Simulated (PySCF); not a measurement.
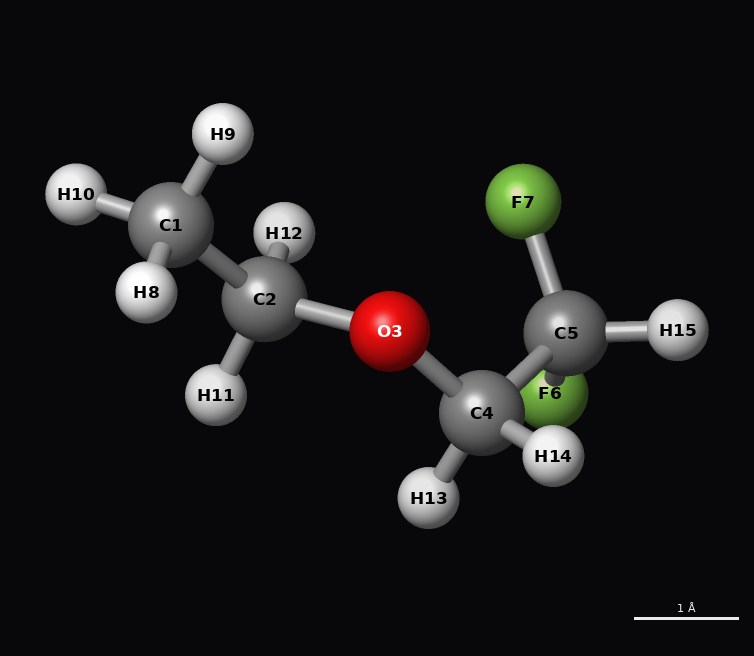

The view is orthographic, and the bar gives the scale. Geometry: an image of a reaction path computed with GFN2-xTB, not a minimum.

Give an XYZ file in the frame of the picture: x to the right, y up, z towards the viewer, origin at the mean of the atomic positions.

```xyz
15
C4H8F2O
C   -1.93   0.87   1.08
C   -1.02   0.16   0.09
O    0.19  -0.16   0.77
C    1.08  -0.95   0.05
C    1.90  -0.17  -1.02
F    1.75  -0.75  -2.24
F    1.48   1.10  -1.15
H   -2.17   0.22   1.91
H   -1.43   1.76   1.46
H   -2.85   1.17   0.58
H   -1.49  -0.77  -0.26
H   -0.83   0.80  -0.77
H    0.57  -1.77  -0.47
H    1.78  -1.36   0.78
H    2.98  -0.14  -0.81
```

The PBE0/pcSseg-1 NMR shielding run behind this (15 atoms in its input) took 8 s (wall time) on one thread of AMD EPYC 9R45, with a peak memory of 0.82 GiB. The host was shared with other jobs, which can slow a run.
